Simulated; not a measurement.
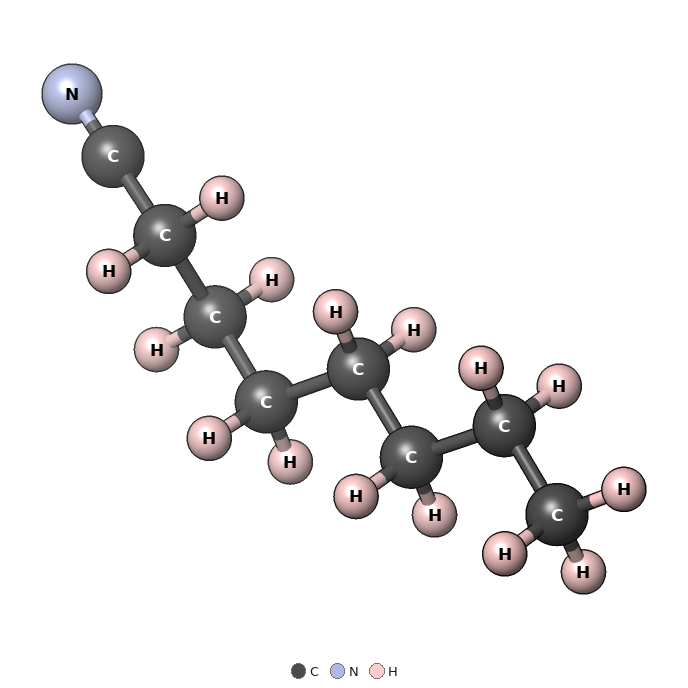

Computed geometry: PBE-D4/def2-SVP optimisation. No frequency run is at hand to confirm it as a minimum. Properties computed with RKS PBE-D4/def2-SVP.

Estimate the dipole moment.

Answer. 4.19 D.

Estimate the dispersion correction.

Answer. −47.8 kJ/mol.

Timing: the run behind this (24 atoms in its input) took 29 s of wall time on one NVIDIA H100 GPU, with 5 threads of AMD EPYC 7R13. The host and GPU were shared, so the time is rough. The program was a development build.
